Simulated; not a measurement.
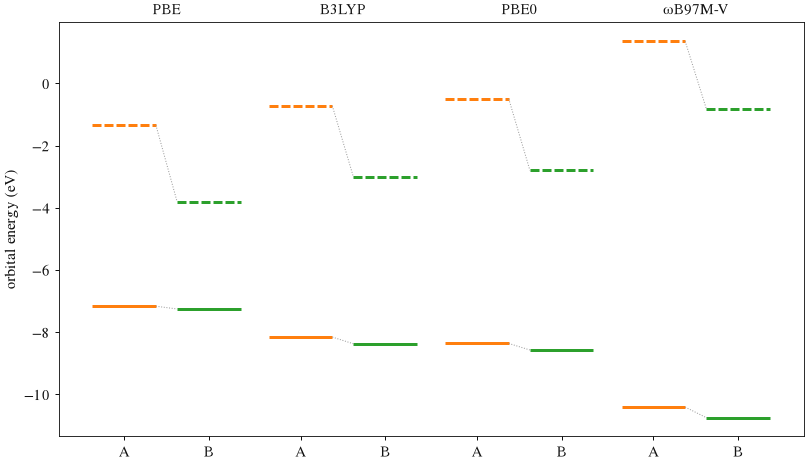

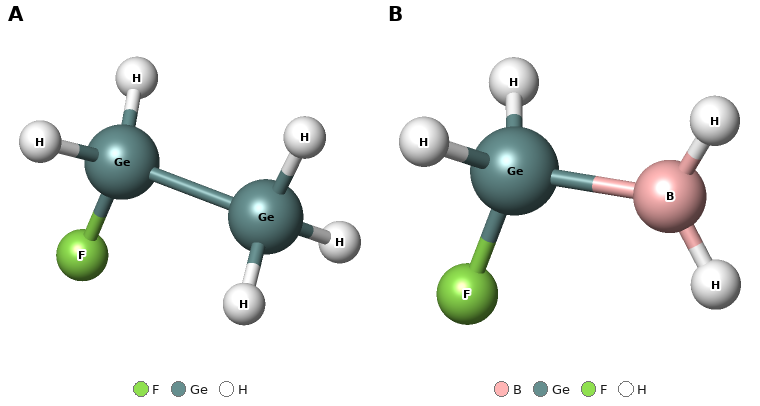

One change: A, Ge₂H₅F (SMILES [F][GeH2][GeH3]), becomes B, BGeH₄F (SMILES [BH2][GeH2][F]). GeH₃ on Ge is replaced by BH₂. HOMO (solid) and LUMO (dashed) computed in def2-TZVPP at PBE0-D4/def2-TZVP geometries, both minima by their frequencies, gas phase. Empty levels above zero depend strongly on the basis.

What does the change do to HOMO and LUMO?

PBE: the HOMO falls by 0.09 eV, the LUMO falls by 2.46 eV, and the separation goes from 5.82 to 3.45 eV. B3LYP: the HOMO falls by 0.22 eV, the LUMO falls by 2.30 eV, and the separation goes from 7.44 to 5.36 eV. PBE0: the HOMO falls by 0.21 eV, the LUMO falls by 2.30 eV, and the separation goes from 7.87 to 5.78 eV. ωB97M-V: the HOMO falls by 0.34 eV, the LUMO falls by 2.17 eV, and the separation goes from 11.77 to 9.93 eV.

Do the functionals agree on the effect?

They agree on the direction for both levels; the HOMO shift lies between −0.34 and −0.09 eV and the LUMO shift between −2.46 and −2.17 eV, while the separations themselves differ by up to 6.5 eV between functionals.
